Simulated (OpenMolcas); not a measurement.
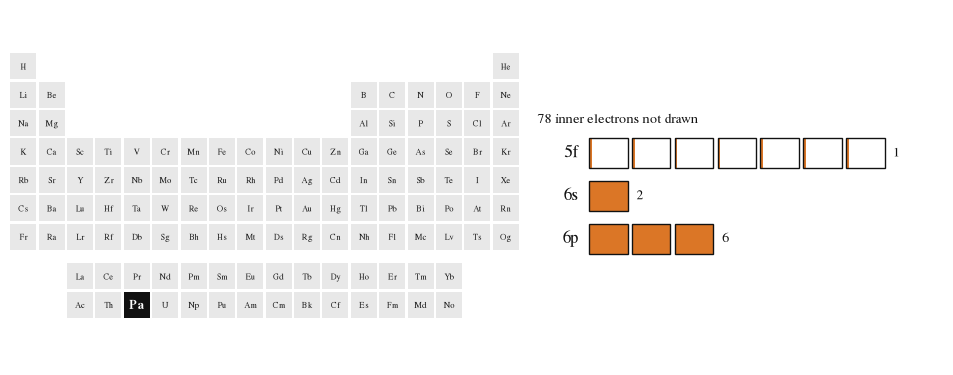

Figure 1. Left, the place of protactinium in the periodic table; right, the outer shells of the leading configuration of the lowest level: a box for each of the 2l + 1 orbitals, shaded by the share of the shell that is filled, with the electron count at the right.

# Multiconfigurational calculation for Pa⁴⁺ complex

Pa⁴⁺ with 8 ligands (F; cube, 2.32 Å), neutralised by 8 outer point charges of +0.5 e, whose field is part of the energies. Computed at this level: state-averaged SS-CASPT2, IPEA shift 0.25, imaginary shift 0.1 hartree, closed shells 6s 6p of the metal and the valence shells of the ligands correlated, active space 1 electron in the shell 5f, basis ANO-RCC-VDZP on the metal and ANO-RCC-VDZP on the ligands, DKH2 scalar Hamiltonian, spin-orbit coupling by RASSI with atomic mean-field integrals (OpenMolcas).

**Input**
```
&GATEWAY
Coord
9

Pa 0.0 0.0 0.0
F 1.339453 1.339453 1.339453
F 1.339453 1.339453 -1.339453
F 1.339453 -1.339453 1.339453
F 1.339453 -1.339453 -1.339453
F -1.339453 1.339453 1.339453
F -1.339453 1.339453 -1.339453
F -1.339453 -1.339453 1.339453
F -1.339453 -1.339453 -1.339453
Basis=Pa.ANO-RCC-VDZP,F.ANO-RCC-VDZP
Group=XYZ
NoMove
AngMom=0.0 0.0 0.0
AMFI
RICD
XField
4 Angstrom 0
2.725094 2.725094 2.725094 0.500000
2.725094 2.725094 -2.725094 0.500000
2.725094 -2.725094 2.725094 0.500000
2.725094 -2.725094 -2.725094 0.500000
&SEWARD
&RASSCF
FileOrb=start.orb
Symmetry=2
Spin=2
nActEl=1 0 0
Inactive=41 42
Ras2=0 7
CIRoot=7 7 1
SDav=7
CIMx=300
Iter=150 100
PrWF=0.3
OrbListing=Nothing
MaxOrb=0
LevShft=1.0
>>> COPY $Project.JobIph JOB001
&RASSI
NrOfJobIphs=1 7
1 2 3 4 5 6 7
IphNames
JOB001
EJob
SpinOrbit
DIPRint=1.0
SOCoupling=1000.0
Subsets=2
Property=9
'ANGMOM' 1 'ANGMOM' 2 'ANGMOM' 3 'MLTPL  1' 1 'MLTPL  1' 2 'MLTPL  1' 3
'AMFI' 1 'AMFI' 2 'AMFI' 3
SOProperty=3
'ANGMOM' 1 'ANGMOM' 2 'ANGMOM' 3
>>> COPY JOB001 $Project.JobIph
&CASPT2
Multistate=7 1 2 3 4 5 6 7
NoMult
Frozen=24 23
IPEA=0.25
Imaginary=0.1
MaxIter=60
WThr=0.0 0.3 0.05
PrWF=0.5
NoMix
```

The file start.orb holds starting orbitals from an earlier step. A driver script formed the levels outside the program, from RASSI's spin-orbit matrix and the CASPT2 energies (for multi-state variants, the effective Hamiltonian), averaged over the components of each term or state. The log and the time are those of the CASPT2 step.

Run as:
```bash
OMP_NUM_THREADS=1 MOLCAS_MEM=2457 MOLCAS_PROJECT=a pymolcas a.inp > a.log  # once for each step of the input, in one work folder
```

**Output (extracts)**
```
--- CASPT2 ---
Orbital specifications:
      -----------------------

      Symmetry species                           1   2
                                                ag  au
      Frozen orbitals                           24  23
      Inactive orbitals                         17  19
      Active orbitals                            0   7
      Secondary orbitals                        57  49
      Deleted orbitals                           0   0
      Number of basis functions                 98  98
Type of calculation                        SS-CASPT2
      Fock operator                              state-specific
      IPEA shift                                 0.25
      Real shift                                 0.00
      Imaginary shift                            0.10
      The input orbitals will be transformed to quasi-canonical
Reference energy:      -27976.0685194983
      E2 (Non-variational):      -1.9749161266
      Shift correction:          -0.0016093147
      E2 (Variational):          -1.9765254413
      Total energy:          -27978.0450449396
      Residual norm:              0.0000006089
      Reference weight:           0.65986
      Contributions to the CASPT2 correlation energy
      Active & Virtual Only:          0.0000000001
      One Inactive Excited:          -0.0443026585
      Two Inactive Excited:          -1.9306134682
Reference energy:      -27976.0685194983
      E2 (Non-variational):      -1.9749292526
      Shift correction:          -0.0016089329
      E2 (Variational):          -1.9765381856
      Total energy:          -27978.0450576838
      Residual norm:              0.0000005778
      Reference weight:           0.65986
      Contributions to the CASPT2 correlation energy
      Active & Virtual Only:          0.0000000001
      One Inactive Excited:          -0.0442651859
      Two Inactive Excited:          -1.9306640668
::    CASPT2 Root  1     Total energy: -27978.04504494
::    CASPT2 Root  2     Total energy: -27978.04505768
::    CASPT2 Root  3     Total energy: -27978.04505354
::    CASPT2 Root  4     Total energy: -27978.04352724
::    CASPT2 Root  5     Total energy: -27978.04353257
::    CASPT2 Root  6     Total energy: -27978.04352930
::    CASPT2 Root  7     Total energy: -27978.01421196
```

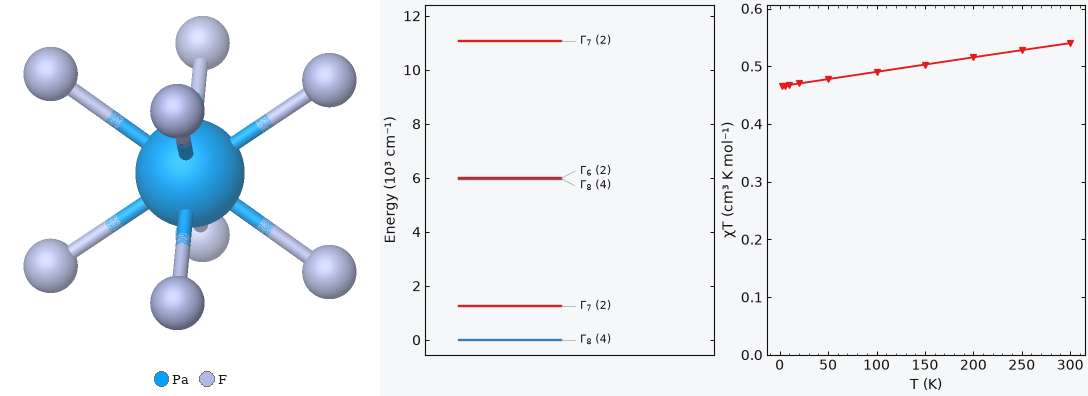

Figure 2. Pa⁴⁺ (5f) with 8 ligands, F⁻, at 2.32 Å (arrangement: cube, Oh), neutralised by outer point charges of +0.5 e, and its levels and susceptibility. Labels give the representation in O, Td, D4 or D3 as the site allows (double group for half-integer spin) where it could be assigned and, in brackets, the degeneracy; spin-free states, where drawn, share the zero of the spin-orbit levels. Powder susceptibility by Van Vleck's formula. The ground level is Γ₈, 4-fold degenerate, 100 % from states of spin multiplicity 2, effective J = 2.51, with |mJ| = 1/2 the largest share (50 %). The next level lies at 1,250 cm⁻¹ (Γ₇). The lowest J multiplet spreads over 1,250 cm⁻¹. χT is 0.466 cm³ K mol⁻¹ at 2 K and 0.540 at 300 K, an effective moment of 2.08 μB.

**Summary**

- outcome: converged
- energy of the lowest spin-free term: −27978.04505 hartree
- energy of the lowest spin-orbit level: −27978.05968 hartree
- CASPT2 correlation energy: −1.9765 hartree
- largest spread among components of a term: 2.8 cm⁻¹
- lowest reference weight: 0.660
- hardware: 1 thread of Arm Neoverse V2, 24 GiB of memory available, shared host
- wall time: 58 s
- peak memory: 1.3 GiB

**Notes**

To bear in mind: covalent bonds, ligand orbitals missing from the active space; distances are set from ionic radii, not optimised.
